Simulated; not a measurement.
Run report: C3H12GaSi, geometry relaxation (part 3 of 3)

The same run, continued: C3H12GaSi, multiplicity 2; UKS PBE0-D4/def2-TZVP. The geometry is a transition state displaced along its imaginary mode. The reaction was set up to form H1–Si6 and to break H1–C2 (atoms counted from 1 in the order of the input); sticks are drawn by distance alone.

### Trajectory as extended XYZ, continued
```
17
Properties=species:S:1:pos:R:3:forces:R:3 step=26 energy=-63547.77114
H    -0.6881   -1.2830   -0.1020    0.0381   0.0301  -0.0064
C    -0.4118    1.9349    0.9709    0.0366  -0.1036  -0.0577
Ga    0.7226    0.7066   -0.0350    0.0746   0.0458  -0.0140
C     2.0276   -0.3958    0.9561   -0.0417  -0.0472  -0.0310
C     0.6644    0.7646   -2.0072   -0.0673  -0.0106   0.0136
Si   -2.0891   -1.6324    0.2643   -0.0116  -0.0051  -0.0055
H    -1.1047    2.6263    0.4974   -0.0365   0.0267   0.0396
H    -0.3869    2.0139    2.0549   -0.0466   0.0371   0.0312
H     2.2904   -1.3017    0.4050   -0.0011   0.0124   0.0197
H     2.9516    0.1655    1.1253   -0.0159   0.0230  -0.0033
H     1.6313   -0.6813    1.9326    0.0273  -0.0121   0.0172
H    -0.2972    1.1362   -2.3693    0.0232  -0.0173  -0.0021
H     1.4418    1.4326   -2.3904    0.0121  -0.0071   0.0186
H     0.8421   -0.2248   -2.4325    0.0104  -0.0012  -0.0390
H    -2.2195   -1.6064    1.7402    0.0006   0.0092   0.0086
H    -2.3597   -2.9980   -0.2516   -0.0103   0.0094   0.0095
H    -3.0150   -0.6572   -0.3588    0.0080   0.0105   0.0012
17
Properties=species:S:1:pos:R:3:forces:R:3 step=27 energy=-63547.78398
H    -0.6358   -1.3280   -0.1304   -0.0436  -0.0133   0.0076
C    -0.5259    1.7887    0.9691    0.1286   0.0657  -0.0353
Ga    0.7216    0.6684   -0.0454   -0.1105  -0.0352   0.0559
C     2.0552   -0.3982    0.9472   -0.0888   0.0397  -0.1018
C     0.6805    0.7543   -2.0166   -0.0395   0.0087   0.0656
Si   -2.0583   -1.5373    0.2808   -0.0269  -0.0109  -0.0117
H    -1.2239    2.4814    0.4958    0.0129  -0.0951   0.0754
H    -0.5029    1.8757    2.0565   -0.0663  -0.0273  -0.0912
H     2.3442   -1.2946    0.4002    0.0156  -0.0686  -0.0609
H     2.9593    0.1885    1.1108    0.1086   0.0868   0.0269
H     1.6732   -0.6941    1.9218   -0.0394  -0.0291   0.1345
H    -0.2942    1.0759   -2.3854   -0.0368   0.0097  -0.0079
H     1.4209    1.4737   -2.3725    0.0625   0.0428  -0.0330
H     0.9214   -0.2117   -2.4608    0.0288  -0.0472  -0.0314
H    -2.1537   -1.4488    1.7581    0.0226  -0.0035  -0.0151
H    -2.4721   -2.8947   -0.1779    0.0384   0.1084   0.0283
H    -2.9097   -0.4991   -0.3514    0.0337  -0.0316  -0.0056
17
Properties=species:S:1:pos:R:3:forces:R:3 step=28 energy=-63547.77458 accepted=F
H    -0.6035   -1.3508   -0.1507   -0.1384   0.0088   0.0498
C    -0.5330    1.7536    0.9627   -0.5594  -0.0973   0.1892
Ga    0.7049    0.6189   -0.0539    0.0613   0.1845   0.0710
C     2.0726   -0.4023    0.9411   -0.0935  -0.0114  -0.0864
C     0.6906    0.7440   -2.0240   -0.0285  -0.0516   0.0194
Si   -2.0352   -1.4558    0.2962   -0.0093  -0.0821  -0.0560
H    -1.3494    2.3326    0.4993    0.4156  -0.1572   0.1491
H    -0.6246    1.7318    2.0606    0.1420   0.0652  -0.4108
H     2.3791   -1.2970    0.3990    0.0194  -0.0518  -0.0326
H     2.9640    0.2103    1.0899    0.0499   0.0698   0.0078
H     1.7075   -0.6986    1.9232   -0.0197  -0.0224   0.0996
H    -0.2888    1.0456   -2.3991   -0.0117   0.0050  -0.0161
H     1.4169    1.4922   -2.3551    0.0093   0.0055   0.0126
H     0.9658   -0.2065   -2.4862    0.0046   0.0121  -0.0107
H    -2.0973   -1.3282    1.7739    0.0283  -0.0001  -0.0532
H    -2.5337   -2.8035   -0.1227    0.0721   0.1873   0.0502
H    -2.8361   -0.3863   -0.3542    0.0580  -0.0641   0.0173
17
Properties=species:S:1:pos:R:3:forces:R:3 step=30 energy=-63547.80317
H    -0.6024   -1.3292   -0.1621   -0.0192  -0.0097   0.0035
C    -0.5934    1.6697    0.9627   -0.0123   0.0370   0.0167
Ga    0.6883    0.5974   -0.0522    0.0182  -0.0111  -0.0057
C     2.0664   -0.4107    0.9414   -0.0081   0.0034  -0.0294
C     0.6847    0.7380   -2.0223    0.0080  -0.0032   0.0138
Si   -2.0237   -1.4260    0.2968    0.0031   0.0168   0.0177
H    -1.3306    2.3258    0.5012    0.0106  -0.0351   0.0011
H    -0.6080    1.7247    2.0505   -0.0032  -0.0255  -0.0233
H     2.3938   -1.2972    0.3936   -0.0030   0.0147   0.0076
H     2.9463    0.2211    1.0990   -0.0066  -0.0002  -0.0032
H     1.7031   -0.7192    1.9232    0.0016  -0.0074   0.0176
H    -0.2999    1.0151   -2.4038   -0.0014  -0.0026  -0.0067
H     1.3917    1.5110   -2.3392   -0.0032   0.0018   0.0050
H     0.9944   -0.1974   -2.4934   -0.0054   0.0052   0.0030
H    -2.0678   -1.2767    1.7709    0.0081   0.0008  -0.0199
H    -2.5176   -2.7723   -0.0964    0.0079   0.0203   0.0069
H    -2.8255   -0.3740   -0.3701    0.0049  -0.0053  -0.0046
17
Properties=species:S:1:pos:R:3:forces:R:3 step=31 energy=-63547.80528
H    -0.5884   -1.3525   -0.1851   -0.1198  -0.0035   0.0438
C    -0.6489    1.5763    0.9573   -0.0040   0.0091  -0.0016
Ga    0.6815    0.5607   -0.0589    0.0265  -0.0024  -0.0048
C     2.0843   -0.4133    0.9361    0.0249  -0.0101  -0.0374
C     0.6960    0.7338   -2.0272    0.0384   0.0049  -0.0348
Si   -2.0092   -1.3500    0.3112    0.0676  -0.0291  -0.0013
H    -1.4094    2.2055    0.4968    0.0219  -0.0130  -0.0021
H    -0.6874    1.6021    2.0453    0.0112  -0.0090  -0.0124
H     2.4364   -1.2916    0.3871   -0.0229   0.0634   0.0330
H     2.9480    0.2426    1.0949   -0.0461  -0.0329  -0.0085
H     1.7279   -0.7331    1.9174    0.0107  -0.0001   0.0027
H    -0.2977    0.9723   -2.4154    0.0456  -0.0092   0.0020
H     1.3718    1.5461   -2.3222   -0.0595  -0.0614   0.0235
H     1.0545   -0.1798   -2.5116   -0.0323   0.0712   0.0390
H    -2.0137   -1.1479    1.7817    0.0017  -0.0254  -0.0640
H    -2.5770   -2.6882   -0.0252    0.0303   0.0885   0.0233
H    -2.7690   -0.2828   -0.3821    0.0056  -0.0409  -0.0006
17
Properties=species:S:1:pos:R:3:forces:R:3 step=33 energy=-63547.80712
H    -0.6050   -1.3485   -0.1761   -0.0094  -0.0010   0.0020
C    -0.6321    1.5947    0.9571   -0.0015   0.0021  -0.0058
Ga    0.6869    0.5681   -0.0594    0.0036   0.0100   0.0030
C     2.0822   -0.4114    0.9352    0.0210  -0.0176  -0.0186
C     0.6982    0.7386   -2.0258    0.0211  -0.0069  -0.0334
Si   -2.0207   -1.3682    0.3114    0.0023  -0.0057  -0.0009
H    -1.3830    2.2342    0.4964    0.0020  -0.0042   0.0007
H    -0.6689    1.6184    2.0447   -0.0004  -0.0035   0.0025
H     2.4327   -1.2881    0.3851   -0.0079   0.0263   0.0163
H     2.9466    0.2417    1.0953   -0.0174  -0.0113  -0.0038
H     1.7264   -0.7321    1.9163    0.0017  -0.0010   0.0042
H    -0.2926    0.9833   -2.4154    0.0195  -0.0044   0.0042
H     1.3785    1.5445   -2.3225   -0.0271  -0.0286   0.0127
H     1.0492   -0.1774   -2.5085   -0.0144   0.0377   0.0175
H    -2.0340   -1.1711    1.7793    0.0002   0.0027  -0.0067
H    -2.5682   -2.7091   -0.0259    0.0029   0.0074   0.0040
H    -2.7965   -0.3177   -0.3871    0.0038  -0.0018   0.0020
17
Properties=species:S:1:pos:R:3:forces:R:3 step=34 energy=-63547.80725
H    -0.6072   -1.3641   -0.1786    0.0025   0.0071   0.0017
C    -0.6331    1.5925    0.9570   -0.0024   0.0025   0.0060
Ga    0.6902    0.5729   -0.0592   -0.0037  -0.0119  -0.0030
C     2.0832   -0.4108    0.9337    0.0023   0.0021   0.0028
C     0.7002    0.7410   -2.0253    0.0004   0.0020  -0.0012
Si   -2.0212   -1.3687    0.3117    0.0013   0.0009  -0.0009
H    -1.3855    2.2304    0.4969   -0.0005  -0.0006  -0.0008
H    -0.6735    1.6106    2.0447   -0.0005  -0.0012  -0.0025
H     2.4336   -1.2851    0.3816    0.0018  -0.0003  -0.0018
H     2.9470    0.2415    1.0959    0.0005  -0.0024   0.0009
H     1.7270   -0.7342    1.9138    0.0008   0.0011   0.0001
H    -0.2911    0.9803   -2.4152    0.0007   0.0013   0.0002
H     1.3756    1.5496   -2.3217   -0.0009   0.0008  -0.0023
H     1.0553   -0.1725   -2.5065    0.0026  -0.0003  -0.0008
H    -2.0307   -1.1585    1.7775   -0.0016   0.0010   0.0000
H    -2.5807   -2.7074   -0.0125   -0.0018  -0.0009   0.0011
H    -2.7892   -0.3175   -0.3940   -0.0015  -0.0013   0.0007
17
Properties=species:S:1:pos:R:3:forces:R:3 step=35 energy=-63547.80735
H    -0.6082   -1.3562   -0.1744    0.0011   0.0002   0.0000
C    -0.6343    1.5876    0.9563   -0.0019   0.0039   0.0001
Ga    0.6899    0.5687   -0.0602   -0.0006  -0.0021   0.0001
C     2.0848   -0.4127    0.9328    0.0001  -0.0015  -0.0005
C     0.7016    0.7413   -2.0263    0.0004  -0.0014  -0.0005
Si   -2.0231   -1.3645    0.3138    0.0003  -0.0003   0.0012
H    -1.3857    2.2266    0.4960    0.0004  -0.0009   0.0008
H    -0.6758    1.6045    2.0439   -0.0004  -0.0007   0.0005
H     2.4383   -1.2849    0.3794    0.0008   0.0003   0.0007
H     2.9467    0.2416    1.0974   -0.0003   0.0003  -0.0007
H     1.7286   -0.7387    1.9121    0.0000   0.0000  -0.0008
H    -0.2909    0.9751   -2.4168    0.0004  -0.0006   0.0000
H     1.3717    1.5552   -2.3203   -0.0001   0.0004   0.0010
H     1.0635   -0.1687   -2.5091    0.0003   0.0011  -0.0008
H    -2.0362   -1.1501    1.7790    0.0001   0.0005  -0.0010
H    -2.5771   -2.7063   -0.0071   -0.0001   0.0005   0.0004
H    -2.7940   -0.3186   -0.3965   -0.0005   0.0003  -0.0005
17
Properties=species:S:1:pos:R:3:forces:R:3 step=37 energy=-63547.80736
H    -0.6075   -1.3561   -0.1720   -0.0015  -0.0010  -0.0001
C    -0.6371    1.5827    0.9561    0.0052   0.0043  -0.0011
Ga    0.6879    0.5645   -0.0607    0.0014   0.0006  -0.0004
C     2.0850   -0.4153    0.9312   -0.0025   0.0001   0.0008
C     0.7025    0.7414   -2.0265   -0.0011  -0.0012   0.0009
Si   -2.0229   -1.3601    0.3155   -0.0012  -0.0011   0.0008
H    -1.3860    2.2249    0.4960   -0.0011  -0.0019   0.0000
H    -0.6791    1.5988    2.0437   -0.0010  -0.0016  -0.0002
H     2.4421   -1.2851    0.3763   -0.0008  -0.0003  -0.0003
H     2.9444    0.2417    1.0976    0.0005   0.0011   0.0001
H     1.7294   -0.7446    1.9096    0.0003  -0.0004  -0.0003
H    -0.2914    0.9655   -2.4189    0.0004  -0.0005  -0.0005
H     1.3641    1.5639   -2.3160   -0.0004   0.0007   0.0006
H     1.0759   -0.1628   -2.5113   -0.0007   0.0008   0.0007
H    -2.0371   -1.1375    1.7794    0.0001  -0.0004  -0.0011
H    -2.5776   -2.7035    0.0020    0.0011   0.0008  -0.0001
H    -2.7928   -0.3184   -0.4020    0.0013   0.0000   0.0003
17
Properties=species:S:1:pos:R:3:forces:R:3 step=38 energy=-63547.80737
H    -0.6078   -1.3568   -0.1723   -0.0004  -0.0004   0.0001
C    -0.6358    1.5845    0.9561    0.0011   0.0009  -0.0003
Ga    0.6887    0.5658   -0.0606    0.0005   0.0002  -0.0001
C     2.0850   -0.4147    0.9315   -0.0014   0.0000   0.0005
C     0.7024    0.7415   -2.0264   -0.0006  -0.0012   0.0009
Si   -2.0232   -1.3613    0.3153    0.0004  -0.0004  -0.0002
H    -1.3862    2.2249    0.4959    0.0000  -0.0003   0.0001
H    -0.6785    1.5998    2.0437    0.0000  -0.0001  -0.0002
H     2.4410   -1.2851    0.3770   -0.0001  -0.0005  -0.0003
H     2.9451    0.2416    1.0974    0.0005   0.0006   0.0001
H     1.7292   -0.7432    1.9101    0.0001  -0.0001  -0.0003
H    -0.2914    0.9670   -2.4185   -0.0001  -0.0002  -0.0002
H     1.3653    1.5625   -2.3169   -0.0001   0.0011   0.0001
H     1.0738   -0.1638   -2.5108    0.0001   0.0000  -0.0001
H    -2.0370   -1.1404    1.7794   -0.0002  -0.0002  -0.0004
H    -2.5781   -2.7041    0.0000    0.0002   0.0005   0.0001
H    -2.7926   -0.3181   -0.4007    0.0001  -0.0002   0.0002
```

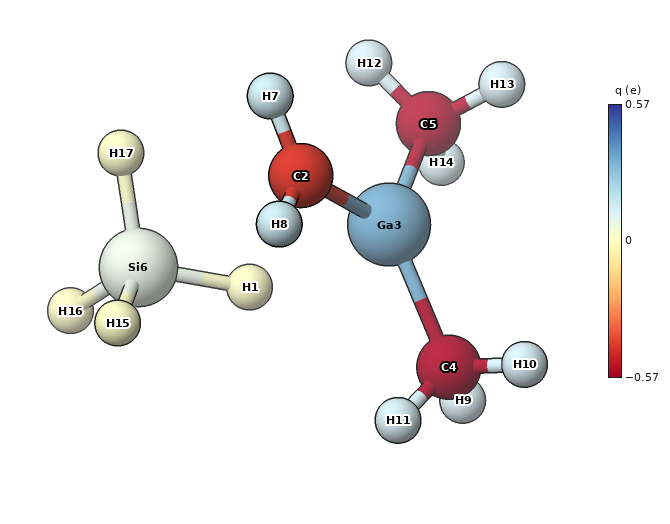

Figure 1. Mulliken charges, as the colour of each atom (ball-and-stick view, seen at a tilt; atoms are numbered from 1 in the order of the input). By element: H −0.02 to +0.15, C −0.55 to −0.44, Ga +0.34 and Si +0.08 e.

This output came from the following input.

### Input
```yaml
crystal:
  periodic: [false, false, false]
  atoms:
    - {symbol: H, position_ang: [-1.741999, -0.426854, 0.620456]}
    - {symbol: C, position_ang: [-0.524279, 1.347657, 0.796720]}
    - {symbol: Ga, position_ang: [0.975646, 0.634924, -0.190577]}
    - {symbol: C, position_ang: [2.421962, -0.234980, 0.819440]}
    - {symbol: C, position_ang: [1.055480, 0.908218, -2.135989]}
    - {symbol: Si, position_ang: [-2.624350, -1.439616, 0.601230]}
    - {symbol: H, position_ang: [-1.427319, 1.799871, 0.323250]}
    - {symbol: H, position_ang: [-0.712999, 1.155182, 1.878718]}
    - {symbol: H, position_ang: [3.030551, -0.882588, 0.186859]}
    - {symbol: H, position_ang: [3.080160, 0.536144, 1.234231]}
    - {symbol: H, position_ang: [2.038402, -0.818072, 1.659963]}
    - {symbol: H, position_ang: [0.188943, 1.450419, -2.518870]}
    - {symbol: H, position_ang: [1.957651, 1.470796, -2.395683]}
    - {symbol: H, position_ang: [1.120130, -0.052909, -2.654185]}
    - {symbol: H, position_ang: [-2.939118, -1.860874, 1.990447]}
    - {symbol: H, position_ang: [-2.025912, -2.578190, -0.137328]}
    - {symbol: H, position_ang: [-3.873149, -1.009128, -0.078683]}
basis:
  gaussian: {orbitals: def2-TZVP}
magnetization: {spin_polarized: true, initial_magnetization: 1}
hamiltonian: {xc: pbe0, dispersion: d4}
relax: {f_tol: 0.005, max_steps: 200}
```

Run as:
```bash
dft run in.yaml --threads 4 --pin off --events-out ev --progress --plain --max-ram 66560MiB --backend cuda --devices 0, --max-vram 37GiB
```

### Summary

```tsv
quantity	value
outcome	converged
total energy	−63547.8074 eV
mean-field energy	−63547.4801 eV
dispersion energy	−0.3273 eV
⟨S²⟩	0.754
SCF solution under orbital rotations	stable
largest force (length of the vector) at the end	0.002 eV/Å
dipole moment	0.69 D
hardware	4 CPU threads and a GPU, shared host
wall time	80 s (CPU time 2.1 min)
peak memory	0.98 GiB
```

Hardware used: one NVIDIA H100 GPU, with 4 threads of AMD EPYC 7R13. The machine and GPU were shared, and the program was a development build.
